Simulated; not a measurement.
# Stack of Al2S2 under honeycomb GeS, upper layer turned by 180° in a perpendicular field

What dipole does a perpendicular field induce in the stack of Al2S2 under honeycomb GeS, upper layer turned by 180°, and does the gap follow? A positive field points along +c.

Calculated with an electronic-structure code; plane-wave DFT, PBE-D3(BJ), built-in PAW, in the first sound run; inputs show where later runs differ.

## Step 1: The structure

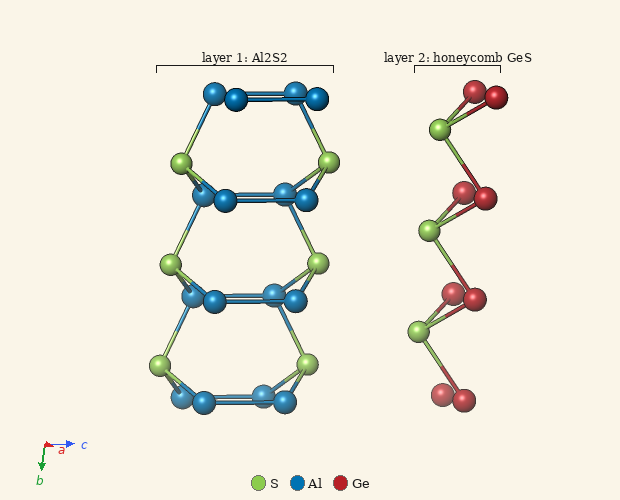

The cell as given, from the side, with the c axis across the page (sulfur green, aluminium blue, germanium red). 1×3×1 cells are drawn. Bonds to atoms that aren't drawn are left out. Some periodic images of atoms are drawn too.

The cell holds 6 atoms: 3 S, 2 Al and 1 Ge. Its edges and angles: a = 3.531 Å, b = 3.531 Å, c = 48.570 Å, α = 90.0°, β = 90.0°, γ = 120.0°. Regions: layer 1: Al2S2, 4 atoms (2 S and 2 Al); layer 2: honeycomb GeS, 2 atoms (1 S and 1 Ge). Vacuum lies along c.

## Step 2: Relaxing the slab

The starting cell is a guess, so the in-plane lattice and the atoms are relaxed first, with the slab cut off from its images along the normal.

The input, input.yaml:

```yaml
crystal:
  lattice:
    - [3.5312, 0.0, 0.0]
    - [-1.7656, 3.0581089058, 0.0]
    - [0.0, 0.0, 48.5700613851]
  atoms:
    - { symbol: S, position: [0.3333333333, 0.6666666667, 0.4097174151] }
    - { symbol: Al, position: [0.0, 0.0, 0.4302039178] }
    - { symbol: Al, position: [0.0, 0.0, 0.4800288496] }
    - { symbol: S, position: [0.3333333333, 0.6666666667, 0.5005153523] }
    - { symbol: S, position: [0.6666666667, 0.3333333333, 0.5622817968] }
    - { symbol: Ge, position: [0.0, 0.0, 0.5902825849] }
  periodic: [true, true, false]
kpoints:
  mp_grid: { grid: [12, 12, 1] }
hamiltonian:
  xc: pbe
  dispersion: d3bj
scf:
  occupations: { method: fermi_dirac, width: 0.05 }
  convergence: { dr2_threshold: 1.0e-09 }
relax:
  f_tol: 0.004
  max_steps: 90
  cell: {}
output:
  write_potential: true
  write_density: true
  volumetric_format: npy
```

Command:

```
> dft run input.yaml --threads 4 --pin off --max-ram 6144MiB --backend cpu --events-out ev --progress --plain --runs-dir out
```

Numbers of over 12 decimals in the logs are rounded to 6 here.

Output:

```text
Warning: relax.cell: scf.convergence.dr2_threshold = 1e-9 eV is looser than the 1.70302045655e-10 eV advised for a relaxation that steers and ends on the stress (1e-10 eV for each atom of the cell: 6, times the square of relax.cell.stress_2d_tol = 0.05 N/m over 18.8 Å (the atoms' height at the walk's start and 5 Å past either face), 2.664e-2 GPa, over a crystal's default 0.05). What an SCF threshold leaves in a stress goes as its square root, and in the free energy as the threshold itself, and one threshold admits the most on a small cell: [figures from the program's tests cut] Set scf.convergence.dr2_threshold to 1.70302045655e-10 eV or tighter. [rest of the remark cut]
Engine: dft, aarch64-unknown-linux-gnu
Pseudopotentials: kind: paw
Pseudopotential: S, paw, valence charge 6, recommended cutoff 420 eV (normal), S.paw
Pseudopotential: Al, paw, valence charge 3, recommended cutoff 420 eV (normal), Al.paw
Pseudopotential: Ge, paw, valence charge 14, recommended cutoff 420 eV (normal), Ge.paw
Functional definition: PBE
  parameter kappa = 0.804
  parameter beta = 0.066725
  exchange = pbe_x(kappa = kappa, mu = beta*pi^2/3)
  correlation = pbe_c(beta = beta)
Crystal: 6 atoms, lattice volume = 524.498 Å³
Basis set: ecut = 420 eV, 10153 PW (Γ), exchange–correlation on 48×48×720 points (8 copies of the dense FFT grid, shifted against one another)
Bands: 25, of which v1, the nominal top of the filled ones, is band 19 counted from 1 (18 counted from 0)
Symmetry: 6 space group operations
Space group: P3m1 (ITA 156), of the structure as read, at distance tolerance 8.1e-5 Å
k-points: 19 of 144 (time reversal used)
Non-local potential: S, projectors of the file, l = 0: 2, l = 1: 2, l = 2: 2
Non-local potential: Al, projectors of the file, l = 0: 2, l = 1: 2, l = 2: 1
Non-local potential: Ge, projectors of the file, l = 0: 2, l = 1: 2, l = 2: 3, l = 3: 1
PAW form: soft (Blöchl's): semilocal exchange-correlation on the pseudo side does not see the compensation charge
PAW one-centre angular grid: S, 110 points (default); XC on 64 Gauss nodes
PAW one-centre angular grid: Al, 110 points (default); XC on 64 Gauss nodes
PAW one-centre angular grid: Ge, 590 points (default); XC on 64 Gauss nodes
Initial density: superposition of atomic densities (neutral atoms: chi_scale 0, normalization atom), corrected by the library's trained network
Initial wavefunctions: pseudopotential atomic-orbital guess
Functional: x = pbe(κ = 0.804, μ = 0.219515), c = pbe(β = 0.066725)
SCF iter   1: F=—  HF=-8081.310311 eV  |F-HF|=—  |Δ(HF+E_count)|=         —  Δρ=1.46e-3  dr2=4.89e-2  ethr=1.77e-3  ⟨swp⟩=13.6  Hψ=3792  notcnv=0
preconditioner: auto → Resta (q_TF=auto, 1.762 Å⁻¹)  ε∞=1.9  [insulator: Δε(μ)=1.546 eV  Ē_g=9.259 eV  σ=0.050 eV  W_gap=1.00  n_scr=26 (ndim 8)  ℏωp=8.6 eV  f_vac=0.732  D(μ)=0.00/eV (n_scr^D=0)  ε∞_Penn≈1.9  vacuum switching on, ρ_ref=6.2e-3 e/Å³]
SCF iter   2: F=—  HF=-8081.302257 eV  |F-HF|=—  |Δ(HF+E_count)|=   8.05e-3  Δρ=8.13e-4  dr2=1.55e-2  ethr=1.29e-4  ⟨swp⟩=4.6  Hψ=1185  notcnv=0  defer=20
SCF iter   3: F=—  HF=-8081.300677 eV  |F-HF|=—  |Δ(HF+E_count)|=   1.58e-3  Δρ=4.00e-4  dr2=2.81e-3  ethr=4.07e-5  ⟨swp⟩=2.4  Hψ=687  notcnv=0  defer=20
SCF iter   4: F=—  HF=-8081.300763 eV  |F-HF|=—  |Δ(HF+E_count)|=   8.56e-5  Δρ=2.12e-4  dr2=3.92e-4  ethr=7.40e-6  ⟨swp⟩=2.4  Hψ=671  notcnv=0  defer=20
SCF iter   5: F=—  HF=-8081.301002 eV  |F-HF|=—  |Δ(HF+E_count)|=   2.39e-4  Δρ=9.25e-5  dr2=4.48e-5  ethr=1.03e-6  ⟨swp⟩=2.9  Hψ=844  notcnv=0  defer=20
SCF iter   6: F=—  HF=-8081.300922 eV  |F-HF|=—  |Δ(HF+E_count)|=   8.03e-5  Δρ=3.17e-5  dr2=2.22e-5  ethr=1.18e-7  ⟨swp⟩=2.9  Hψ=862  notcnv=0  defer=20
SCF iter   7: F=—  HF=-8081.300925 eV  |F-HF|=—  |Δ(HF+E_count)|=   3.01e-6  Δρ=1.27e-5  dr2=9.03e-7  ethr=5.84e-8  ⟨swp⟩=2.4  Hψ=584  notcnv=0  defer=20
SCF iter   8: F=—  HF=-8081.300942 eV  |F-HF|=—  |Δ(HF+E_count)|=   1.73e-5  Δρ=4.18e-6  dr2=7.94e-8  ethr=2.38e-9  ⟨swp⟩=3.3  Hψ=1030  notcnv=0  defer=20
SCF iter   9: F=—  HF=-8081.300942 eV  |F-HF|=—  |Δ(HF+E_count)|=   2.47e-7  Δρ=1.04e-6  dr2=6.35e-9  ethr=2.09e-10  ⟨swp⟩=2.7  Hψ=896  notcnv=0  defer=20
SCF iter  10: F=-8081.300942 eV  HF=-8081.300942 eV  |F-HF|=5.76e-9  |Δ(HF+E_count)|=   3.58e-8  Δρ=2.86e-7  dr2=3.82e-10  ethr=2.63e-12  ⟨swp⟩=12.0  Hψ=3702  notcnv=0
SCF 1 converged in 10 iterations: F = -8081.300942 eV  dr2 = 3.82e-10
  greatest PAW one-centre occupation: 0.998 electrons in one spin orbital (limit 2), on the Ge atom at site 5 (counted from 0), in its partial waves of l = 2
relax step   1: F+E_penalty+E_count = -8081.30094214 eV  Δ(F+E_penalty+E_count) = +0.000e0 eV  max|allowed force component| = 8.702e-1 eV/Å  Δτ_max = 0.0000 Å  P = +1.969 N/m  Ω = 524.498 Å³  fix = [c, alpha, beta]  reactions: c +0.000 N/m  (10 SCF iters, accepted)
Crystal: 6 atoms, lattice volume = 520.371 Å³
Basis set: ecut = 420 eV, 10117 PW (Γ), exchange–correlation on 48×48×720 points (8 copies of the dense FFT grid, shifted against one another)
Initial density: handed on by an earlier stage of this run
Initial wavefunctions: those handed on with the density
iter 1 solved again at ethr=4.13e-4 eV; its pass at ethr=3.10e-3 eV (dr2=1.57e-1 eV) is discarded
SCF iter   1: F=—  HF=-8081.492268 eV  |F-HF|=—  |Δ(HF+E_count)|=         —  Δρ=4.18e-3  dr2=1.56e-1  ethr=4.13e-4  ⟨swp⟩=2.1  Hψ=4002  notcnv=0
preconditioner: auto → Resta (q_TF=auto, 1.764 Å⁻¹)  ε∞=1.9  [insulator: Δε(μ)=1.819 eV  Ē_g=9.214 eV  σ=0.050 eV  W_gap=1.00  n_scr=26 (ndim 8)  ℏωp=8.6 eV  f_vac=0.725  D(μ)=0.00/eV (n_scr^D=0)  ε∞_Penn≈1.9  vacuum switching on, ρ_ref=6.2e-3 e/Å³]
SCF iter   2: F=—  HF=-8081.471217 eV  |F-HF|=—  |Δ(HF+E_count)|=   2.11e-2  Δρ=1.91e-3  dr2=3.87e-2  ethr=4.12e-4  ⟨swp⟩=3.9  Hψ=942  notcnv=0  defer=5
SCF iter   3: F=—  HF=-8081.466536 eV  |F-HF|=—  |Δ(HF+E_count)|=   4.68e-3  Δρ=1.25e-3  dr2=8.79e-3  ethr=1.02e-4  ⟨swp⟩=2.4  Hψ=818  notcnv=0  defer=19
SCF iter   4: F=—  HF=-8081.468264 eV  |F-HF|=—  |Δ(HF+E_count)|=   1.73e-3  Δρ=7.11e-4  dr2=1.28e-2  ethr=2.31e-5  ⟨swp⟩=2.1  Hψ=788  notcnv=0  defer=19
SCF iter   5: F=—  HF=-8081.466598 eV  |F-HF|=—  |Δ(HF+E_count)|=   1.67e-3  Δρ=1.89e-4  dr2=2.92e-4  ethr=2.31e-5  ⟨swp⟩=2.1  Hψ=566  notcnv=0  defer=19
SCF iter   6: F=—  HF=-8081.466612 eV  |F-HF|=—  |Δ(HF+E_count)|=   1.43e-5  Δρ=8.92e-5  dr2=3.78e-4  ethr=7.67e-7  ⟨swp⟩=3.7  Hψ=983  notcnv=0  defer=18
SCF iter   7: F=—  HF=-8081.466567 eV  |F-HF|=—  |Δ(HF+E_count)|=   4.52e-5  Δρ=4.69e-5  dr2=2.47e-5  ethr=7.67e-7  ⟨swp⟩=2.1  Hψ=580  notcnv=0  defer=18
[...]
SCF iter   7: F=—  HF=-8081.470434 eV  |F-HF|=—  |Δ(HF+E_count)|=   1.65e-4  Δρ=2.77e-5  dr2=1.37e-5  ethr=7.00e-8  ⟨swp⟩=3.2  Hψ=925  notcnv=0  defer=8
SCF iter   8: F=—  HF=-8081.470433 eV  |F-HF|=—  |Δ(HF+E_count)|=   6.46e-7  Δρ=1.33e-5  dr2=3.03e-6  ethr=3.61e-8  ⟨swp⟩=1.6  Hψ=531  notcnv=0  defer=8
SCF iter   9: F=—  HF=-8081.470445 eV  |F-HF|=—  |Δ(HF+E_count)|=   1.21e-5  Δρ=3.01e-6  dr2=8.70e-8  ethr=7.98e-9  ⟨swp⟩=2.7  Hψ=822  notcnv=0  defer=10
SCF iter  10: F=—  HF=-8081.470445 eV  |F-HF|=—  |Δ(HF+E_count)|=   6.57e-8  Δρ=1.16e-6  dr2=2.39e-8  ethr=2.29e-10  ⟨swp⟩=3.2  Hψ=939  notcnv=0  defer=10
SCF iter  11: F=—  HF=-8081.470445 eV  |F-HF|=—  |Δ(HF+E_count)|=   1.51e-9  Δρ=3.57e-7  dr2=3.31e-9  ethr=6.30e-11  ⟨swp⟩=3.3  Hψ=940  notcnv=0  defer=10
SCF iter  12: F=-8081.470445 eV  HF=-8081.470445 eV  |F-HF|=1.46e-10  |Δ(HF+E_count)|=  1.87e-10  Δρ=1.23e-7  dr2=4.95e-10  ethr=2.63e-12  ⟨swp⟩=10.4  Hψ=3213  notcnv=0
SCF 3 converged in 12 iterations: F = -8081.470445 eV  dr2 = 4.95e-10
relax step   3: F+E_penalty+E_count = -8081.47044510 eV  Δ(F+E_penalty+E_count) = -3.909e-3 eV  max|allowed force component| = 6.510e-2 eV/Å  Δτ_max = 0.1945 Å  P = +0.077 N/m  Ω = 521.316 Å³  energy of the carried Pulay correction = +1.023e-4 eV  fix = [c, alpha, beta]  reactions: c +0.000 N/m  (12 SCF iters, accepted)
[...]
relax step   4: F+E_penalty+E_count = -8081.47285196 eV  Δ(F+E_penalty+E_count) = -2.407e-3 eV  max|allowed force component| = 1.819e-2 eV/Å  Δτ_max = 0.0714 Å  P = +0.034 N/m  Ω = 521.000 Å³  energy of the carried Pulay correction = +1.125e-4 eV  fix = [c, alpha, beta]  reactions: c +0.000 N/m  (10 SCF iters, accepted)
[...]
relax step   5: F+E_penalty+E_count = -8081.47290973 eV  Δ(F+E_penalty+E_count) = -5.777e-5 eV  max|allowed force component| = 3.254e-3 eV/Å  Δτ_max = 0.0040 Å  P = +0.035 N/m  Ω = 521.220 Å³  energy of the carried Pulay correction = +1.054e-4 eV  fix = [c, alpha, beta]  reactions: c +0.000 N/m  (8 SCF iters, accepted)
[...]
relax step   6: F+E_penalty+E_count = -8081.47297802 eV  Δ(F+E_penalty+E_count) = -6.829e-5 eV  max|allowed force component| = 1.903e-3 eV/Å  Δτ_max = 0.0180 Å  P = +0.014 N/m  Ω = 521.478 Å³  energy of the carried Pulay correction = +9.705e-5 eV  fix = [c, alpha, beta]  reactions: c +0.000 N/m  (9 SCF iters, accepted)
Initial wavefunctions: pseudopotential atomic-orbital guess (no wavefunctions were taken with the density)
iter 1 solved again at ethr=8.28e-7 eV; its pass at ethr=3.10e-3 eV (dr2=3.14e-4 eV) is discarded
SCF iter   1: F=—  HF=-8081.473005 eV  |F-HF|=—  |Δ(HF+E_count)|=         —  Δρ=2.11e-6  dr2=1.09e-8  ethr=8.28e-7  ⟨swp⟩=4.8  Hψ=5367  notcnv=0
eigensolver tolerance schedule: the retry pair's looser diagonalisation over-reported the residual by 28932.62 of it (diagonalisation noise at an unbounded share of the residual, at the tolerance the schedule requests for it); recorded, not acted on — ethr = c·dr2/N_el stays at c = 1.0e-1
preconditioner: auto → Resta (q_TF=auto, 1.763 Å⁻¹)  ε∞=1.9  [insulator: Δε(μ)=1.912 eV  Ē_g=9.137 eV  σ=0.050 eV  W_gap=1.00  n_scr=26 (ndim 8)  ℏωp=8.6 eV  f_vac=0.723  D(μ)=0.00/eV (n_scr^D=0)  ε∞_Penn≈1.9  vacuum switching on, ρ_ref=6.1e-3 e/Å³]
SCF iter   2: F=—  HF=-8081.472883 eV  |F-HF|=—  |Δ(HF+E_count)|=   1.22e-4  Δρ=1.14e-6  dr2=7.66e-9  ethr=2.86e-11  ⟨swp⟩=5.9  Hψ=1880  notcnv=0
SCF iter   3: F=—  HF=-8081.472883 eV  |F-HF|=—  |Δ(HF+E_count)|=   2.63e-9  Δρ=6.54e-7  dr2=1.82e-9  ethr=2.01e-11  ⟨swp⟩=2.1  Hψ=614  notcnv=0
SCF iter   4: F=—  HF=-8081.472883 eV  |F-HF|=—  |Δ(HF+E_count)|=   1.71e-9  Δρ=3.24e-7  dr2=1.40e-9  ethr=2.63e-12  ⟨swp⟩=15.7  Hψ=3929  notcnv=0
SCF iter   5: F=-8081.472883 eV  HF=-8081.472883 eV  |F-HF|=6.55e-11  |Δ(HF+E_count)|=  1.81e-10  Δρ=1.36e-7  dr2=1.78e-10  ethr=2.63e-12  ⟨swp⟩=7.0  Hψ=2813  notcnv=0
SCF 7 converged in 5 iterations: F = -8081.472883 eV  dr2 = 1.78e-10
relax step   7: F+E_penalty+E_count = -8081.47288299 eV  Δ(F+E_penalty+E_count) = +9.504e-5 eV  max|allowed force component| = 1.903e-3 eV/Å  Δτ_max = 0.0000 Å  P = +0.012 N/m  Ω = 521.478 Å³  fix = [c, alpha, beta]  reactions: c +0.000 N/m  stress off target by 1.24e-2 N/m on what of the cell is left free  SCF on the basis re-selected at this cell (its energy is not comparable with the rows above)  (5 SCF iters)
basis re-selected at this cell: Δ(F+E_penalty+E_count) = +9.504e-5 eV, ΔP = -0.002 N/m vs the last step (what re-selecting the basis moved, of the pressure what is left beyond the Pulay correction that the steps carried, after the strain that the cell walked since its last selection, with what the two solves' SCF thresholds leave and, on support functions, any second-order correction that the steps lacked; it is no m [...]
SCF converged after 5 iterations
Free energy (F): -8081.472883 eV
Harris-Foulkes:  -8081.472883 eV  (|F-HF|=6.55e-11)
Internal energy: -8081.472883 eV  (E = F + TS)
E sigma→0 (E₀):  -8081.472883 eV
Fermi energy:    -4.741965 eV
--- Per-component energies (eV) ---
  E_band       = -601.315521
  E_kinetic    = 476.052622
  E_local      = -101816.519095  (includes V_loc(G=0)·N_el)
  E_nonlocal   = 521.642962
  E_hartree    = 50464.383932
  E_xc         = -445.618068
  E_vxc        = -383.445100  (∫ρ·V_xc dr)
  E_paw        = -4751.685491  (= ΣΔE_a)
  E_vpaw       = -327.814958  (= ΣTr[D̂ρ^β])
  E_aug_tail   = 0.000301  (compensation charges beyond the density's cutoff)
  E_ewald      = 47471.686119
  E_disp       = -1.416164  (pairwise vdW)
  E_smearing   = -0.000000  (= −TS)
  E_closure    = -0.000000  (closes the sum)
  Σ components = -8081.472883   (vs F -8081.472883, Δ=0.00e0)
--- Forces (eV/Å), atoms counted from 1 ---
  atom   1  S      0.00000000     0.00000000    -0.00055958
  atom   2  Al     0.00000000    -0.00000000     0.00190341
  atom   3  Al     0.00000000    -0.00000000    -0.00141399
  atom   4  S      0.00000000     0.00000000    -0.00110880
  atom   5  S      0.00000000    -0.00000000     0.00173541
  atom   6  Ge     0.00000000     0.00000000    -0.00055338
  max |Σ_I F_I| component: 3.07e-6 eV/Å
--- 2D stress c σ (N/m, compression-positive) ---
        0.012401      -0.000000       0.000000
       -0.000000       0.012401       0.000000
        0.000000       0.000000       0.000000
  P = ½ c Tr σ = 0.0124 N/m
--- Band table (eV; the first three rows and the last of 19) ---
  k-point 0: bands = [... 15 lower, -6.6534, -6.6387, -6.6387, -5.7575, -3.2501, -1.9880 (-1.9880°), -1.3357 (-1.3357°), -1.0911, ... 2 higher]
  k-point 1: bands = [... 15 lower, -6.9684, -6.7559, -6.4751, -5.7319, -2.9029, -1.6635 (-1.6635°), -1.2621 (-1.2621°), -0.9871 (-0.9871°), ... 2 higher]
  k-point 2: bands = [... 15 lower, -7.2044, -7.0438, -6.3306, -5.7251, -2.8408, -1.4762 (-1.4762°), -1.3075 (-1.3075°), -1.1472 (-1.1472°), ... 2 higher]
  k-point 18: bands = [... 15 lower, -8.1786, -7.6049, -6.8844, -6.5102, -3.8032, -3.4020, -1.4453, -1.3639, ... 2 higher]
  ° read free of the cell's end (the report's vacuum.weakly_bound_levels)
--- Relaxed structure (6 steps of the walk, 6 accepted, 1 SCFs on fresh bases) ---
  F+E_penalty+E_count = -8081.47288299 eV   max|allowed force component| = 1.903e-3 eV/Å   (the final SCF, on the basis selected at the relaxed cell)
  cell:  # Å, volume = 521.4781 Å³
    - [3.521019, -7.535299854542956e-19, 0]
    - [-1.760510, 3.049292, 0]
    - [0, 0, 48.5700613851]
  atoms:
    - { symbol: S, position: [0.333333, 0.666667, 0.404293] }
    - { symbol: Al, position: [-1.233581138454442e-17, -1.8503717079240012e-17, 0.426699] }
    - { symbol: Al, position: [-1.2335811384544424e-17, -1.8503717079240022e-17, 0.479781] }
    - { symbol: S, position: [0.333333, 0.666667, 0.502124] }
    - { symbol: S, position: [0.666667, 0.333333, 0.566240] }
    - { symbol: Ge, position: [-1.2335811384544512e-17, -1.8503717079240126e-17, 0.593893] }
```

Elapsed: 51 s, on 4 threads of Arm Neoverse V1, shared host; peak memory 0.87 GiB; 3.3 min of CPU time.

Step by step:

| step | energy less that of the first step (eV) | largest force component (eV/Å) | volume (Å³) |
| --- | --- | --- | --- |
| 1 | 0.0000 | 0.8702 | 524.50 |
| 2 | -0.1656 | 0.1344 | 520.37 |
| 3 | -0.1695 | 0.0651 | 521.32 |
| 4 | -0.1719 | 0.0182 | 521.00 |
| 5 | -0.1720 | 0.0033 | 521.22 |
| 6 | -0.1720 | 0.0019 | 521.48 |
| 7* | -0.1719 | 0.0019 | 521.48 |

Relaxation steps marked * repeat the geometry before them on a plane-wave basis chosen anew for their cell, so energy and pressure can jump there.

The run keeps the 6 symmetry operations that it works with, so distortions that break them were not tested.

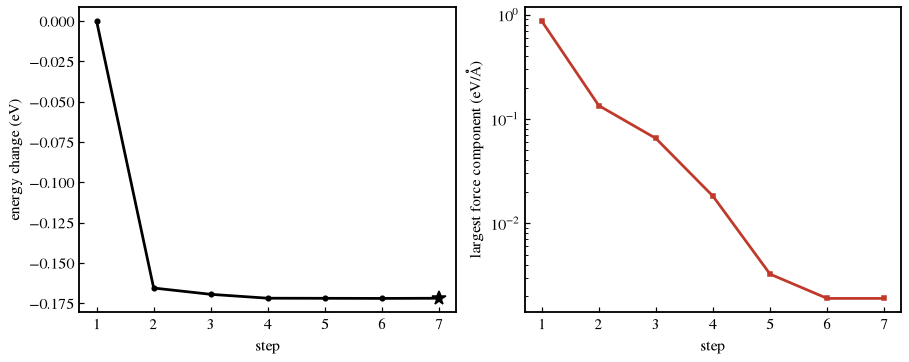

Energy and largest force along the relaxation. Stars mark steps on a basis chosen anew.

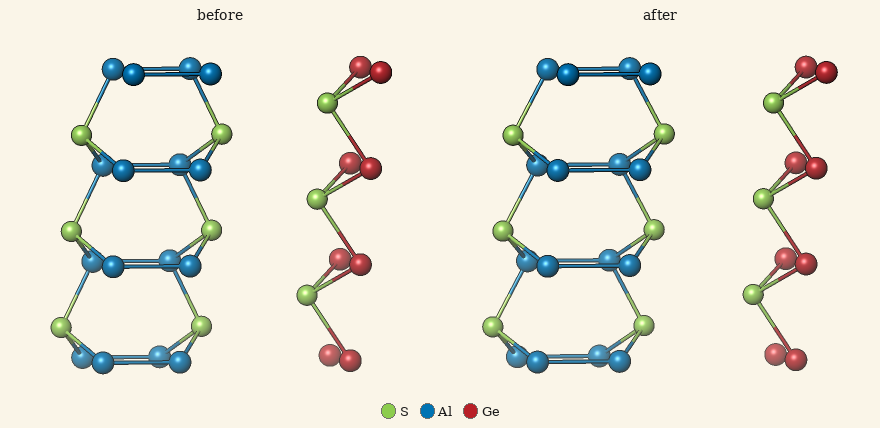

The structure before and after the relaxation, drawn at the same scale. Bonds to atoms that aren't drawn are left out.

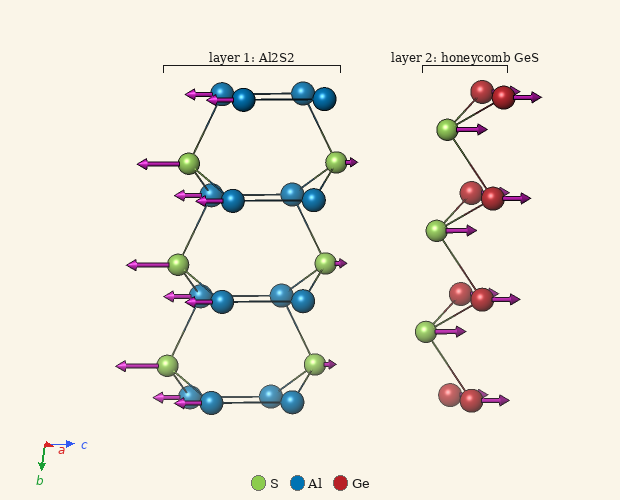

Displacements in the relaxation, exaggerated, measured against the changing cell; the longest in the cell stands for 0.26 Å. Bonds to atoms that aren't drawn are left out. 1×3×1 cells are drawn. Some periodic images of atoms are drawn too.

| cell as run | before | after | change |
| --- | --- | --- | --- |
| a (Å) | 3.531 | 3.521 | -0.3 % |
| b (Å) | 3.531 | 3.521 | -0.3 % |

The atoms that moved most (Å, along periodic axes as changes of fractional coordinates times the final cell, across vacuum about the mean position):

| atom | dx | dy | dz | length |
| --- | --- | --- | --- | --- |
| S1 | 0.000 | 0.000 | -0.263 | 0.263 |
| S5 | 0.000 | 0.000 | 0.192 | 0.192 |
| Ge6 | 0.000 | 0.000 | 0.175 | 0.175 |
| Al2 | 0.000 | 0.000 | -0.170 | 0.170 |
| S4 | 0.000 | 0.000 | 0.078 | 0.078 |
| Al3 | 0.000 | 0.000 | -0.012 | 0.012 |

The relaxed structure:

```xyz
6
Lattice="3.5210 0.0000 0.0000 -1.7605 3.0493 0.0000 0.0000 0.0000 48.5701" Properties=species:S:1:pos:R:3
S     0.0000    2.0329   19.6365
Al    0.0000    0.0000   20.7248
Al    0.0000    0.0000   23.3030
S     0.0000    2.0329   24.3882
S     1.7605    1.0164   27.5023
Ge    0.0000    0.0000   28.8454
```

This step gave:

| Item | Value |
| --- | --- |
| gap on the k-mesh | 1.912 eV |

The lattice constant a goes from 3.531 to 3.521 Å.

[end of part 1 of 4]

[Logs are printed without paths, hosts, clocks, repeated set-up lines and the standing remarks that a program may print on its own settings, such as how far it seeks lower states.]

[Hosts, paths, dates, database ids (printed as entryN), source tags and the programs' standing remarks are cut or masked in the printed files.]

[Maps of the electrostatic potential energy from the program leave out the sawtooth potential of an applied field or a dipole correction, so their vacuum need not be flat; planar profiles and work functions include it.]
